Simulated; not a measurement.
# States layer by layer in 1 layers of Pb on Ag(111)

The density of states of 1 layers of Pb on Ag(111), projected onto the atoms of each layer (LDA, 18 × 18 k-points in the plane). Symbols along the top name the layers, the dashed line is the Fermi level. The brightest or darkest 1 % of values share one colour.

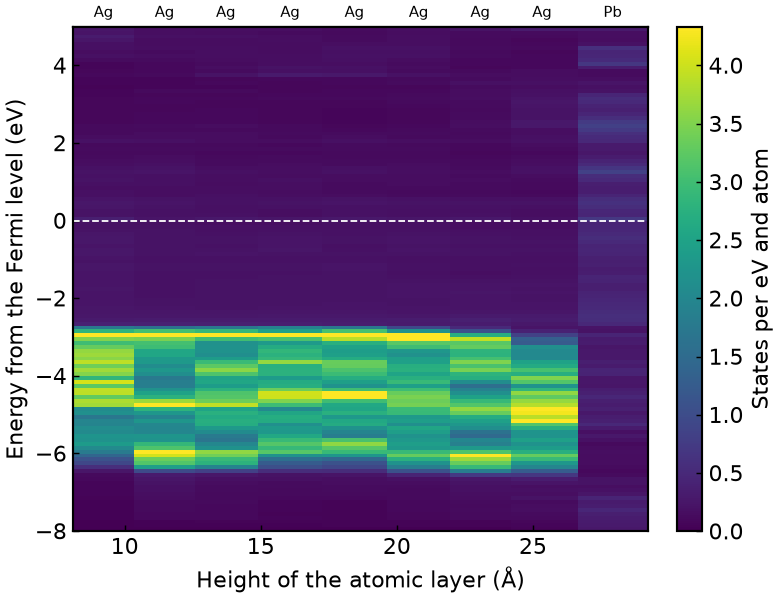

Within 1 eV of the Fermi level the Pb layer at 27.9 Å has the most states, 0.47 per eV and atom, and the Ag layer at 25.3 Å the fewest, 0.17. Spin–orbit coupling is left out.

Unless a measurement is named, the values are calculated.

Cost of the run (SCF, bands and DOS, LDA, Ag8Pb, 9 atoms, k-mesh 18×18×1, cutoff 420 eV): 2 min of wall time on 4 threads of Arm Neoverse V1, shared host.
